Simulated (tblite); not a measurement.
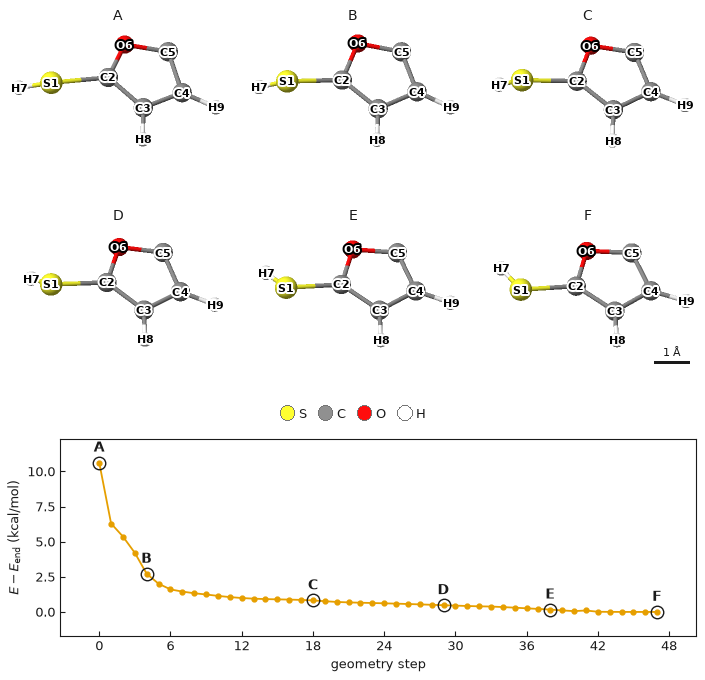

Frames of a relaxation of C4H3OS (multiplicity 2), marked on the history of the run. Style: ball-and-stick. Shown at a tilt.

Computed with GFN2-xTB geometry optimisation, gas phase (tblite). 

**Describe the path.**

H7 moves most after the best rigid fit: 0.67 Å. By element the largest moves are H 0.67 Å, O 0.31 Å, C 0.26 Å, S 0.20 Å. Among the contacts that change: S1–H7 1.400 → 1.334 Å, S1–C2 1.795 → 1.740 Å, C2–O6 1.316 → 1.358 Å, C4–C5 1.400 → 1.362 Å. Bond angles that change, for instance: C2–S1–H7 111.4° → 94.9°, S1–C2–O6 127.7° → 118.6°, S1–C2–C3 125.2° → 130.8°. Among other motions, torsion angles change about S1–C2 by about 40°. The energy falls by 10.6 kcal/mol in 47 geometry steps. The run took 0.19 s on 1 thread of Arm Neoverse V1 (shared host). From step 0 to 4: H7 moves most (0.15 Å), energy −7.91 kcal/mol. From step 4 to 18: H7 moves most (0.19 Å), energy −1.89 kcal/mol. From step 18 to 29: H7 moves most (0.20 Å), energy −0.34 kcal/mol. From step 29 to 38: H7 moves most (0.18 Å), energy −0.31 kcal/mol. From step 38 to 47: H7 moves most (0.14 Å), energy −0.17 kcal/mol.
